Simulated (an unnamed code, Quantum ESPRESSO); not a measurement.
# Band offsets of the BAs/BeS(110) superlattice, 5 + 5 layers, a = 4.748 Å, part 5 of 7

Aim: valence and conduction offsets of the BAs/BeS(110) superlattice, 5 + 5 layers, a = 4.748 Å from the line-up of mean potentials.

Quantum ESPRESSO 7.5; plane-wave DFT, LDA, GBRV ultrasoft pseudopotentials; cross-check by the unnamed code with PAW datasets.

So far. Step 6 (Planar and running averages of bulk BAs): In a crystal the running mean should be flat; that of average.x keeps a ripple of 0.42 eV. The line-up therefore uses an exact Fourier window on the same potential. Step 10 (Macroscopic average of bulk BeS): In a crystal the running mean should be flat; that of average.x keeps a ripple of 0.22 eV. The line-up therefore uses an exact Fourier window on the same potential.

**11. SCF with pw.x of the superlattice**

The superlattice gives the step of the mean potential between the two crystals; (110) layers are neutral, so no field builds up.

System of this step: BAs/BeS(110) superlattice, 5 + 5 layers, a = 4.748 Å. The cell holds 20 atoms: 5 B, 5 As, 5 Be and 5 S. Its edges and angles: a = 4.748 Å, b = 3.357 Å, c = 16.787 Å, α = 90.0°, β = 90.0°, γ = 90.0°. Regions: BAs, 10 atoms (5 B and 5 As); BeS, 10 atoms (5 Be and 5 S). The structure's axis is c.

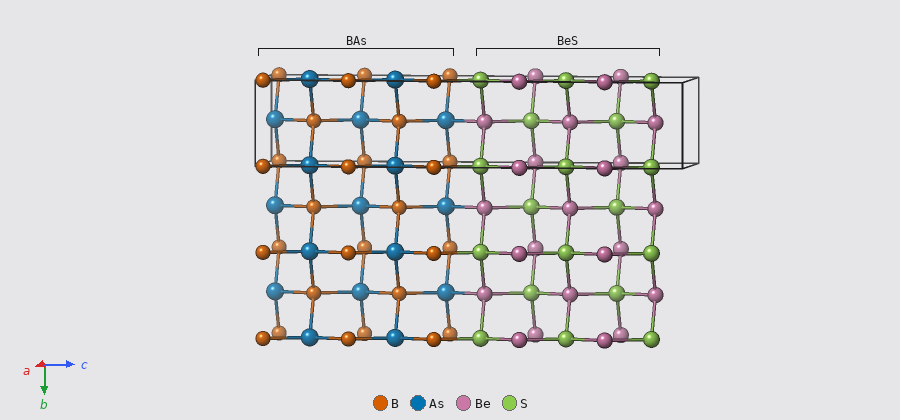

The cell of this step (boron orange, arsenic blue, beryllium pink, sulfur green). 1×3×1 cells are drawn. Some periodic images of atoms are drawn too.

Input file ab.in:

```
&control
  prefix = 'ab'
  outdir = './out'
  pseudo_dir = './pseudo'
  calculation = 'scf'
  tprnfor = .true.
/
&system
  ibrav = 0
  nat = 20
  ntyp = 4
  ecutwfc = 40
  ecutrho = 200
  occupations = 'smearing'
  smearing = 'fd'
  degauss = 0.002
/
&electrons
  conv_thr = 1e-07
  mixing_beta = 0.5
  electron_maxstep = 120
/
ATOMIC_SPECIES
  B   10.8100  b_lda_v1.4.uspp.F.UPF
  As  74.9216  as_lda_v1.uspp.F.UPF
  Be  9.0122  be_lda_v1.4.uspp.F.UPF
  S   32.0600  s_lda_v1.4.uspp.F.UPF
CELL_PARAMETERS angstrom
  4.74800000000000 0.00000000000000 0.00000000000000
  0.00000000000000 3.35734299710000 0.00000000000000
  0.00000000000000 0.00000000000000 16.78671498540000
ATOMIC_POSITIONS crystal
  B   0.000000000000 0.000000000000 0.000000000000
  As  0.250000000000 0.500000000000 0.000000000000
  B   0.500000000000 0.500000000000 0.100000000000
  As  0.750000000000 0.000000000000 0.100000000000
  B   0.000000000000 0.000000000000 0.200000000000
  As  0.250000000000 0.500000000000 0.200000000000
  B   0.500000000000 0.500000000000 0.300000000000
  As  0.750000000000 0.000000000000 0.300000000000
  B   0.000000000000 0.000000000000 0.400000000000
  As  0.250000000000 0.500000000000 0.400000000000
  Be  0.500000000000 0.500000000000 0.500000000000
  S   0.750000000000 0.000000000000 0.500000000000
  Be  0.000000000000 0.000000000000 0.600000000000
  S   0.250000000000 0.500000000000 0.600000000000
  Be  0.500000000000 0.500000000000 0.700000000000
  S   0.750000000000 0.000000000000 0.700000000000
  Be  0.000000000000 0.000000000000 0.800000000000
  S   0.250000000000 0.500000000000 0.800000000000
  Be  0.500000000000 0.500000000000 0.900000000000
  S   0.750000000000 0.000000000000 0.900000000000
K_POINTS automatic
  6 8 1 0 0 0
```

Run with:

```console
$ OMP_NUM_THREADS=1 mpirun -n 4 pw.x -nk 2 -in ab.in > ab.out
```

The program printed:

```text
[banner, memory and clock lines left out]
Program PWSCF v.7.5 starts

          URL

     Message from routine setup:
     using ibrav=0 with symmetry is DISCOURAGED, use correct ibrav instead

     bravais-lattice index     =            0
     lattice parameter (alat)  =       8.9724  a.u.
     unit-cell volume          =    1805.7962 (a.u.)^3
     number of atoms/cell      =           20
     number of atomic types    =            4
     number of electrons       =        90.00
     number of Kohn-Sham states=           54
     kinetic-energy cutoff     =      40.0000  Ry
     charge density cutoff     =     200.0000  Ry
     scf convergence threshold =      1.0E-07
     mixing beta               =       0.5000
     number of iterations used =            8  plain     mixing
     Exchange-correlation=  SLA  PZ   NOGX NOGC
                           (   1   1   0   0   0   0   0)

     celldm(1)=   8.972420  celldm(2)=   0.000000  celldm(3)=   0.000000
     celldm(4)=   0.000000  celldm(5)=   0.000000  celldm(6)=   0.000000

     crystal axes: (cart. coord. in units of alat)
               a(1) = (   1.000000   0.000000   0.000000 )
               a(2) = (   0.000000   0.707107   0.000000 )
               a(3) = (   0.000000   0.000000   3.535534 )

     reciprocal axes: (cart. coord. in units 2 pi/alat)
               b(1) = (  1.000000  0.000000  0.000000 )
               b(2) = (  0.000000  1.414214  0.000000 )
               b(3) = (  0.000000  0.000000  0.282843 )

     PseudoPot. # 1 for B  read from file:
     ./pseudo/b_lda_v1.4.uspp.F.UPF
     Pseudo is Ultrasoft + core correction, Zval =  3.0
     Generated by new atomic code, or converted to UPF format
     Using radial grid of  781 points,  4 beta functions with:
                l(1) =   0
                l(2) =   0
                l(3) =   1
                l(4) =   1
     Q(r) pseudized with  8 coefficients,  rinner =    1.100   1.100   1.100

     PseudoPot. # 2 for As read from file:
     ./pseudo/as_lda_v1.uspp.F.UPF
     Pseudo is Ultrasoft + core correction, Zval =  5.0
     Generated by new atomic code, or converted to UPF format
     Using radial grid of  875 points,  6 beta functions with:
                l(1) =   0
                l(2) =   0
                l(3) =   1
                l(4) =   1
                l(5) =   2
                l(6) =   2
     Q(r) pseudized with  8 coefficients,  rinner =    1.300   1.300   1.300
                                                       1.300   1.300

     PseudoPot. # 3 for Be read from file:
     ./pseudo/be_lda_v1.4.uspp.F.UPF
     Pseudo is Ultrasoft, Zval =  4.0
     Generated by new atomic code, or converted to UPF format
     Using radial grid of  769 points,  6 beta functions with:
                l(1) =   0
                l(2) =   0
                l(3) =   0
                l(4) =   1
                l(5) =   1
                l(6) =   2
     Q(r) pseudized with 10 coefficients,  rinner =    1.000   1.000   1.000
                                                       1.000   1.000

     PseudoPot. # 4 for S  read from file:
     ./pseudo/s_lda_v1.4.uspp.F.UPF
     Pseudo is Ultrasoft + core correction, Zval =  6.0
     Generated by new atomic code, or converted to UPF format
     Using radial grid of  907 points,  6 beta functions with:
                l(1) =   0
                l(2) =   0
                l(3) =   1
                l(4) =   1
                l(5) =   2
                l(6) =   2
     Q(r) pseudized with  8 coefficients,  rinner =    1.300   1.300   1.300
                                                       1.300   1.300

     atomic species   valence    mass     pseudopotential
     B                 3.00    10.81000     B ( 1.00)
     As                5.00    74.92160     As( 1.00)
     Be                4.00     9.01220     Be( 1.00)
     S                 6.00    32.06000     S ( 1.00)

      2 Sym. Ops. (no inversion) found

   Cartesian axes

     site n.     atom                  positions (alat units)
         1        B      tau(   1) = (   0.0000000   0.0000000   0.0000000  )
         2        As     tau(   2) = (   0.2500000   0.3535534   0.0000000  )
         3        B      tau(   3) = (   0.5000000   0.3535534   0.3535534  )
         4        As     tau(   4) = (   0.7500000   0.0000000   0.3535534  )
         5        B      tau(   5) = (   0.0000000   0.0000000   0.7071068  )
         6        As     tau(   6) = (   0.2500000   0.3535534   0.7071068  )
         7        B      tau(   7) = (   0.5000000   0.3535534   1.0606602  )
         8        As     tau(   8) = (   0.7500000   0.0000000   1.0606602  )
         9        B      tau(   9) = (   0.0000000   0.0000000   1.4142136  )
        10        As     tau(  10) = (   0.2500000   0.3535534   1.4142136  )
        11        Be     tau(  11) = (   0.5000000   0.3535534   1.7677670  )
        12        S      tau(  12) = (   0.7500000   0.0000000   1.7677670  )
        13        Be     tau(  13) = (   0.0000000   0.0000000   2.1213203  )
        14        S      tau(  14) = (   0.2500000   0.3535534   2.1213203  )
        15        Be     tau(  15) = (   0.5000000   0.3535534   2.4748737  )
        16        S      tau(  16) = (   0.7500000   0.0000000   2.4748737  )
        17        Be     tau(  17) = (   0.0000000   0.0000000   2.8284271  )
        18        S      tau(  18) = (   0.2500000   0.3535534   2.8284271  )
        19        Be     tau(  19) = (   0.5000000   0.3535534   3.1819805  )
        20        S      tau(  20) = (   0.7500000   0.0000000   3.1819805  )

     number of k points=    20  Fermi-Dirac smearing, width (Ry)=  0.0020
                       cart. coord. in units 2pi/alat
        k(    1) = (   0.0000000   0.0000000   0.0000000), wk =   0.0416667
        k(    2) = (   0.0000000   0.1767767   0.0000000), wk =   0.0833333
        k(    3) = (   0.0000000   0.3535534   0.0000000), wk =   0.0833333
        k(    4) = (   0.0000000   0.5303301   0.0000000), wk =   0.0833333
        k(    5) = (   0.0000000  -0.7071068   0.0000000), wk =   0.0416667
        k(    6) = (   0.1666667   0.0000000   0.0000000), wk =   0.0833333
        k(    7) = (   0.1666667   0.1767767   0.0000000), wk =   0.1666667
        k(    8) = (   0.1666667   0.3535534   0.0000000), wk =   0.1666667
        k(    9) = (   0.1666667   0.5303301   0.0000000), wk =   0.1666667
        k(   10) = (   0.1666667  -0.7071068   0.0000000), wk =   0.0833333
        k(   11) = (   0.3333333   0.0000000   0.0000000), wk =   0.0833333
        k(   12) = (   0.3333333   0.1767767   0.0000000), wk =   0.1666667
[...]
k = 0.3333 0.0000 0.0000 (  7740 PWs)   bands (ev):

   -90.6835 -90.6834 -90.6592 -90.1388 -90.1387  -7.2406  -6.9623  -6.5776
    -6.1018  -6.0137  -6.0128  -5.2830  -4.6597  -4.3691  -4.2257  -0.1411
    -0.0968   0.7557   0.8417   1.3864   1.4591   2.3750   3.0596   3.1201
     3.7883   3.9189   4.0767   4.3980   4.4157   4.6606   4.6930   4.7704
     5.1963   5.2335   5.2739   5.3637   5.3979   5.8500   5.9461   6.1736
     6.4335   6.6644   6.7169   6.9446   7.0996   9.6597  10.4974  10.6848
    10.7518  11.1387  11.3032  11.6932  11.7355  11.7645

          k = 0.3333 0.1768 0.0000 (  7743 PWs)   bands (ev):

   -90.6835 -90.6834 -90.6592 -90.1388 -90.1387  -7.1230  -6.8507  -6.4584
    -5.9888  -5.9297  -5.9165  -5.1349  -4.5227  -4.2234  -4.0854  -0.0118
     0.0303   0.8662   0.9523   1.4096   1.5162   2.0977   2.9706   3.0915
     3.3499   3.3697   3.9035   4.0254   4.0503   4.2250   4.3134   4.5718
     4.5916   4.6648   4.8757   5.1724   5.2018   5.4270   5.4342   5.6843
     5.7120   6.1963   6.2016   7.1827   7.2835  10.1794  11.0133  11.3164
    11.6696  11.7201  11.7954  12.0162  12.0493  12.3158

          k = 0.3333 0.3536 0.0000 (  7717 PWs)   bands (ev):

   -90.6835 -90.6833 -90.6592 -90.1388 -90.1387  -6.7976  -6.5484  -6.1579
    -5.7833  -5.7235  -5.5307  -4.7038  -4.1639  -3.8117  -3.7066   0.2966
     0.3007   0.8189   1.1059   1.2734   1.3809   1.3832   2.2889   2.4042
     2.5980   2.6953   2.8084   2.8504   2.9903   3.6481   3.6680   3.9360
     4.1690   4.1786   4.4008   4.5119   4.5396   5.0078   5.0833   5.3082
     5.3440   5.8750   6.0059   6.8402   6.9667  10.5758  10.9429  11.0082
    11.5005  11.6086  11.7487  12.1234  12.2186  12.4236

          k = 0.3333 0.5303 0.0000 (  7692 PWs)   bands (ev):

   -90.6835 -90.6833 -90.6592 -90.1388 -90.1386  -6.3645  -6.1733  -5.8581
    -5.6197  -5.5217  -4.8617  -4.0523  -3.8450  -3.3014  -3.2490  -0.1442
     0.0514   0.2793   0.7175   0.8858   1.0089   1.2485   1.3006   1.5543
     1.6772   1.9129   1.9474   2.8917   2.9083   3.0816   3.1438   3.7057
     3.7661   4.1529   4.1888   4.2605   4.4741   4.6207   4.9567   5.0600
     5.3348   5.4968   5.6117   6.3306   6.6335  10.5197  10.7094  11.0014
    11.2936  11.4901  11.6619  11.7114  11.9321  12.0647

          k = 0.3333-0.7071 0.0000 (  7690 PWs)   bands (ev):

   -90.6835 -90.6833 -90.6592 -90.1388 -90.1386  -6.0933  -5.9778  -5.7912
    -5.5556  -5.4526  -4.1202  -4.1190  -3.4361  -3.3791  -2.9190  -0.2369
    -0.0568  -0.0455   0.1150   0.2246   0.5493   0.6888   1.0567   1.2526
     1.4763   2.2301   2.3555   2.6363   2.7971   3.2179   3.4067   3.6534
     3.7505   3.7529   3.8222   4.1217   4.3399   4.5993   4.8044   5.0285
     5.2259   5.4932   5.7048   5.8624   6.5658  10.5864  10.9489  11.0465
    11.1728  11.2617  11.3720  11.4712  11.6362  11.7939

          k =-0.5000 0.0000 0.0000 (  7778 PWs)   bands (ev):

   -90.6836 -90.6834 -90.6593 -90.1389 -90.1387  -6.8785  -6.7305  -6.5828
    -6.2767  -6.1857  -5.5839  -5.5049  -4.9251  -4.7657  -4.4125  -0.2830
     0.0215   0.1667   0.4621   1.9724   1.9958   2.3022   2.3475   3.7532
     3.9294   4.5602   4.5720   4.7168   4.7285   4.7310   5.0169   5.0257
     5.0467   5.0728   5.0758   5.6703   5.7342   5.8097   5.9554   6.0780
     6.0958   6.2591   6.3796   6.4768   6.4861   9.9495  10.1850  11.0009
    11.0666  11.2598  11.3756  11.5496  11.6438  11.9078

          k =-0.5000 0.1768 0.0000 (  7734 PWs)   bands (ev):

   -90.6835 -90.6833 -90.6592 -90.1388 -90.1387  -6.7783  -6.6334  -6.4828
    -6.1825  -6.0912  -5.4280  -5.3577  -4.7718  -4.6182  -4.2598  -0.1519
     0.1496   0.3045   0.5999   1.9885   2.0293   2.2512   2.3663   3.1423
     3.1590   3.7979   3.9722   4.0671   4.1183   4.4162   4.5784   4.7070
     4.8064   4.8989   4.9430   5.0236   5.1785   5.2833   5.5925   5.8609
     5.9296   6.2773   6.3838   6.5460   6.6126  10.4377  10.8880  11.3492
    11.7932  11.8840  12.0625  12.0732  12.1513  12.3474

          k =-0.5000 0.3536 0.0000 (  7750 PWs)   bands (ev):

   -90.6836 -90.6834 -90.6593 -90.1389 -90.1387  -6.5135  -6.3781  -6.2177
    -5.9372  -5.8436  -4.9853  -4.9383  -4.3339  -4.2012  -3.8253   0.1749
     0.4614   0.6545   0.9743   1.4643   1.5480   1.7242   1.8085   1.8943
     1.8952   2.9202   3.0063   3.0513   3.1610   3.4085   3.4105   3.6275
     3.6978   4.6850   4.7674   4.8173   4.8897   5.1101   5.1495   5.5983
     5.8675   6.0825   6.1009   6.5110   6.5343  10.8501  11.4869  11.6707
    11.8411  11.9227  12.0466  12.0845  12.1234  12.3539

          k =-0.5000 0.5303 0.0000 (  7700 PWs)   bands (ev):

   -90.6835 -90.6833 -90.6592 -90.1388 -90.1386  -6.2059  -6.0842  -5.9081
    -5.6594  -5.5602  -4.3773  -4.3605  -3.7217  -3.6350  -3.2233   0.0772
     0.2259   0.2568   0.3844   0.4700   0.7218   0.8521   1.1846   1.4168
     1.5842   1.9925   2.0220   2.4446   2.4590   3.2791   3.4817   3.7717
     3.7966   3.9416   4.1351   4.1505   4.3503   5.1271   5.1908   5.2391
     5.4347   5.8841   6.1262   6.2975   6.5307  10.8151  11.4894  11.6544
    12.0337  12.0474  12.0817  12.1485  12.3026  12.3245

          k =-0.5000-0.7071 0.0000 (  7700 PWs)   bands (ev):

   -90.6835 -90.6833 -90.6592 -90.1388 -90.1386  -6.0614  -5.9473  -5.7618
    -5.5316  -5.4288  -4.0281  -4.0165  -3.3497  -3.3112  -2.8629  -0.5299
    -0.4006  -0.2869   0.0117   0.0215   0.3109   0.5692   1.0020   1.3430
     1.5240   1.9722   2.1869   2.4710   2.7110   3.0960   3.3051   3.4079
     3.5541   3.8141   3.8386   4.2144   4.7215   4.8109   4.9250   5.0094
     5.3217   5.7296   6.0408   6.3146   6.6131  10.7004  11.6177  11.7566
    11.9567  12.2224  12.3138  12.3219  12.4579  12.6287

     the Fermi energy is     8.7425 ev

!    total energy              =    -492.10691376 Ry
     estimated scf accuracy    <       0.00000007 Ry
     smearing contrib. (-TS)   =      -0.00000000 Ry
     internal energy E=F+TS    =    -492.10691376 Ry

     The total energy is F=E-TS. E is the sum of the following terms:
     one-electron contribution =     -75.60131431 Ry
     hartree contribution      =      60.39426220 Ry
     xc contribution           =    -237.57442101 Ry
     ewald contribution        =    -239.32544064 Ry

     convergence has been achieved in  11 iterations

     Forces acting on atoms (cartesian axes, Ry/au):

     atom    1 type  1   force =    -0.02052270    0.00000000   -0.00967919
     atom    2 type  2   force =    -0.02801506    0.00000000    0.02310162
     atom    3 type  1   force =    -0.00914697    0.00000000    0.00817503
     atom    4 type  2   force =    -0.01143601    0.00000000   -0.00805345
     atom    5 type  1   force =     0.00520014    0.00000000    0.00000346
     atom    6 type  2   force =     0.00650484    0.00000000   -0.00000327
     atom    7 type  1   force =    -0.00914851    0.00000000   -0.00818202
     atom    8 type  2   force =    -0.01143831    0.00000000    0.00805747
     atom    9 type  1   force =    -0.02052410    0.00000000    0.00968406
     atom   10 type  2   force =    -0.02802185    0.00000000   -0.02310294
     atom   11 type  3   force =     0.02151790    0.00000000    0.03062182
     atom   12 type  4   force =     0.03412380    0.00000000   -0.03116445
     atom   13 type  3   force =     0.00444990    0.00000000   -0.00171394
     atom   14 type  4   force =     0.00578898    0.00000000    0.00426884
     atom   15 type  3   force =    -0.00430723    0.00000000   -0.00000565
     atom   16 type  4   force =    -0.00091915    0.00000000    0.00001047
     atom   17 type  3   force =     0.00445404    0.00000000    0.00167012
     atom   18 type  4   force =     0.00578828    0.00000000   -0.00424762
     atom   19 type  3   force =     0.02152548    0.00000000   -0.03060422
     atom   20 type  4   force =     0.03412653    0.00000000    0.03116385

     Total force =     0.108025     Total SCF correction =     0.000633

     XML data file, charge density, pseudopotentials, collected wavefunctions

```

Hardware: 4 MPI ranks of Arm Neoverse V2, shared host.

Numbers from this step:

```
free energy  : -6695.4557 eV
Fermi energy : 8.742 eV
```

The run needed 11 iterations to bring the estimated error under 1e-07 Ry; the largest force on any atom, held or free, is 1.19 eV/Å.

**12. Potential by pp.x of the superlattice**

Input file ab.pot.in:

```
&inputpp
  prefix = 'ab'
  outdir = './out'
  filplot = 'ab.pot.dat'
  plot_num = 11
/
```

Run with:

```console
$ OMP_NUM_THREADS=1 mpirun -n 4 pp.x -in ab.pot.in > ab.pot.out
```

The program printed:

```text
[banner, memory and clock lines left out]
Program POST-PROC v.7.5 starts

          URL

     ./out/ab.save/

     IMPORTANT: XC functional enforced from input :
     Exchange-correlation= PZ
                           (   1   1   0   0   0   0   0)
     Any further DFT definition will be discarded
     Please, verify this is what you really want

     Calling punch_plot, plot_num =  11
     Writing data to file  ab.pot.dat
     Message from routine chdens:
     namelist plot not found or invalid, exiting
```

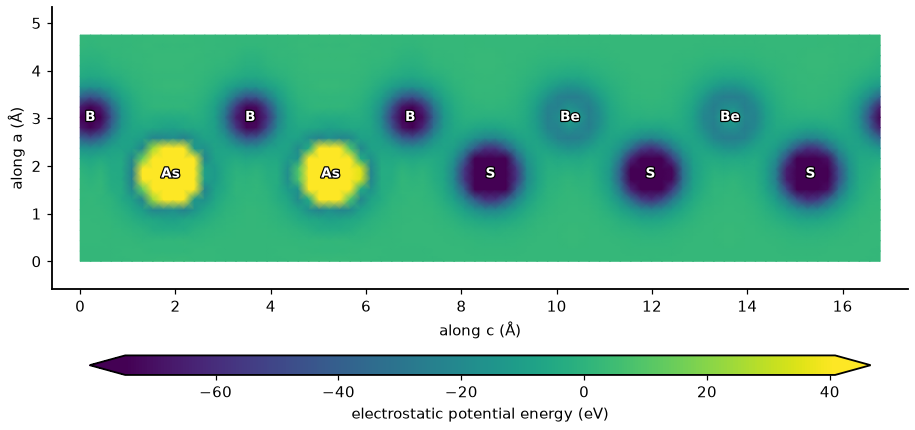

Electrostatic potential energy in the ca plane at fractional y = 0.000, with atoms of B and As and S and Be within 0.2 Å of it. With pseudopotentials it is smooth inside the atoms' cores, unlike the true potential. The map starts off the cell's origin, so that atoms lie inside it.

**13. Macroscopic average of the superlattice**

Input file ab.avg.in:

```
1
ab.pot.dat
1.0
200
3
6.3444587709
```

Run with:

```console
$ OMP_NUM_THREADS=1 average.x < ab.avg.in > ab.avg.out
```

The program printed:

```text
[banner, memory and clock lines left out]
Program AVERAGE v.7.5 starts

          URL

     Reading header from file  ab.pot.dat
     Reading data from file  ab.pot.dat
     Output written to file avg.dat

[...]
```

Hardware: 1 MPI rank.

Read from the output:

- average.x's running mean in the BAs layers, on the run's own zero: 12.51 eV
- slope of the running mean in the BAs layers: 1.10e-4 eV/Å
- mean potential by an exact Fourier window in the BAs layers, on the run's own zero: 12.51 eV
- average.x's running mean in the BeS layers, on the run's own zero: 2.292 eV
- slope of the running mean in the BeS layers: 2.99e-4 eV/Å
- mean potential by an exact Fourier window in the BeS layers, on the run's own zero: 2.293 eV

Electrostatic potential energy of an electron; zero at the Fermi level; window 3.3573 Å. Potential energy, running mean against z:

```csv
z (Å),"potential energy, running mean (eV)"
0,1.25
1,3.96
2,3.71
3,3.73
4,3.93
5,3.54
6,3.99
7,-0.530
8,-1.65
9,-6.53
10,-6.34
11,-6.56
12,-6.38
13,-6.45
14,-6.50
15,-4.75
16,-1.28
```

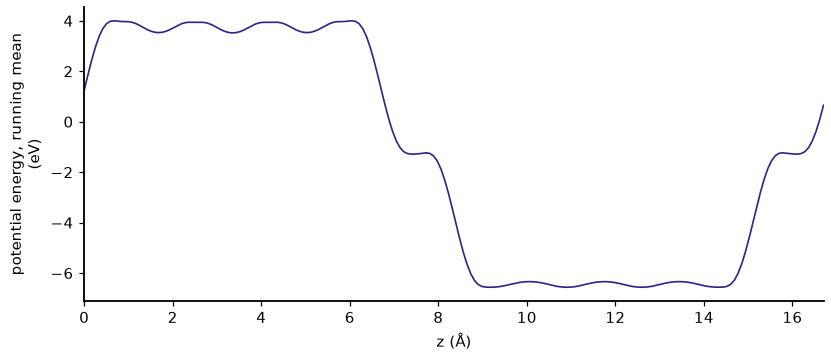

Potential energy, running mean, plotted against z.

(Part 5 of 7 ends here.)

[Logs are printed without paths, hosts, clocks, repeated set-up lines and the standing remarks that a program may print on its own settings, such as how far it seeks lower states.]

[Hosts, paths, dates, database ids (printed as entryN), source tags and the programs' standing remarks are cut or masked in the printed files.]

[Maps of the electrostatic potential energy from the unnamed code leave out the sawtooth potential of an applied field or a dipole correction, so their vacuum need not be flat; planar profiles and work functions include it.]
